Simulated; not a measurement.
H₂PSi₂ (SMILES [Si]1=[SiH]P1) (doublet)

```xyz
5

P    -0.0458    0.6676    0.9822
Si   -0.7224   -1.5243    0.2715
Si   -2.0985    0.2610    0.3336
H    -3.0944    1.2305   -0.2100
H     0.7091    1.2309   -0.1031
```

Geometry: B3LYP-D3(BJ)/def2-SVP.

Method: isolated molecule in a Gaussian basis; Kohn-Sham density functional theory, functional PBE0.

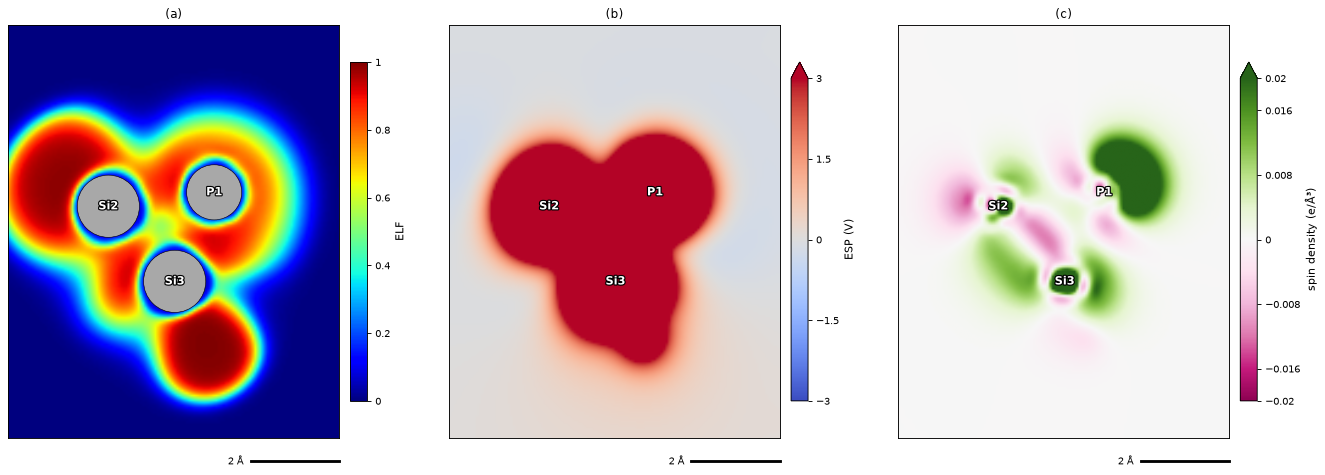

Figure 1. (a) electron localisation function; (b) molecular electrostatic potential; (c) spin density on the plane of atoms P1, Si3 and Si2. Grey discs cover the atomic cores in the ELF map.

**What do the fields say about this system?**

The section cuts through P and Si sites.
Si–P (2.19 Å): the ELF peaks at about 0.85 between the atoms; localised, covalent bonding.
Si–Si (2.25 Å): the ELF peaks at about 0.80 between the atoms (a covalent bond).
Si–P (2.40 Å): the ELF peaks at about 0.85 between the atoms: a covalent bond.
The ELF also peaks beside Si2 and P1, away from the bonds: non-bonding electrons, paired or unpaired.
The unpaired spin (1 electron) lies mostly on Si3 (about 0.4), Si2 (about 0.3) and P1 (about 0.2), in electrons by Hirshfeld's partition.
In this plane, outside the dense part of the molecule, the potential is most negative (−0.3 V) near Si2.

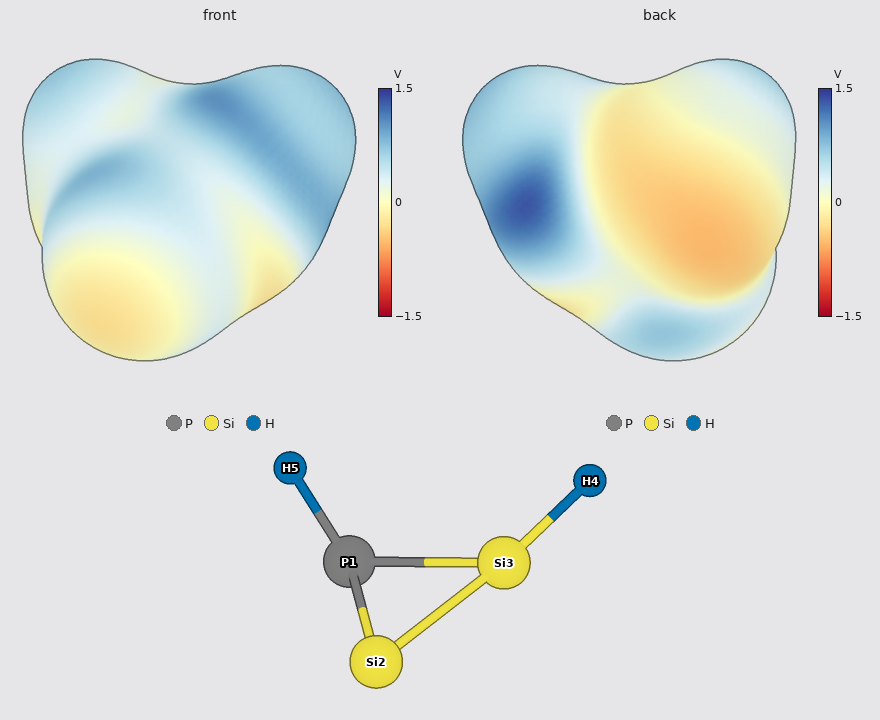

Figure 2. The electrostatic potential painted on the density surface at 0.002 e/bohr³, seen from the front and from behind; red is negative and blue positive. The bare structure is drawn below in the same view.

**Which sites attract a positive test charge, and which a negative one?**

A positive charge is drawn to the negative regions and a negative charge to the positive ones. The most negative region (about −0.5 V) lies over P1, the most positive (about +1.3 V) over Si3.

**How polar is the molecule by this calculation?**

Its dipole moment is 1.22 D.

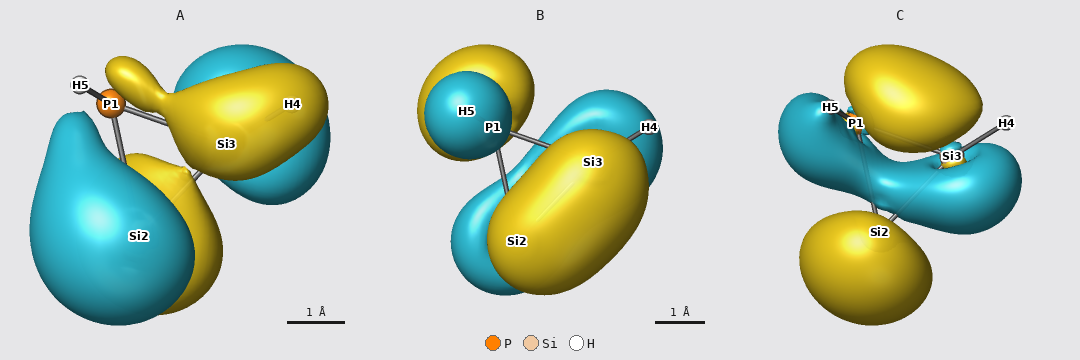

Figure 3. Three frontier orbitals at ±0.08 Å⁻³ᐟ² (yellow and cyan are the two phases), in no order.

**Which picture is the HOMO−1, the HOMO and the LUMO? All are α orbitals.**

C is the HOMO−1 (α) (−6.64 eV). By Hirshfeld shares it lies mainly on Si2 (about 40 %), P1 (about 30 %) and Si3 (about 25 %). B is the HOMO (α) (−5.99 eV). By Hirshfeld shares it lies mainly on Si3 (about 35 %), Si2 (about 30 %) and P1 (about 25 %). A is the LUMO (α) (−2.63 eV). By Hirshfeld shares it lies mainly on Si2 (about 50 %), Si3 (about 35 %) and P1 (about 5 %).

**What is the gap between the highest occupied and lowest empty α orbitals?**

3.36 eV between the orbital energies.

Run time: the run behind this (5 atoms in its input) needed 14 s (wall time) on one thread of Arm Neoverse V1. Launch command: `dft run input.yaml --threads 1 --pin off --max-ram 2610MiB --events-out events.jsonl --progress --plain --runs-dir runs`. The host was shared with other jobs. The program was a development build.
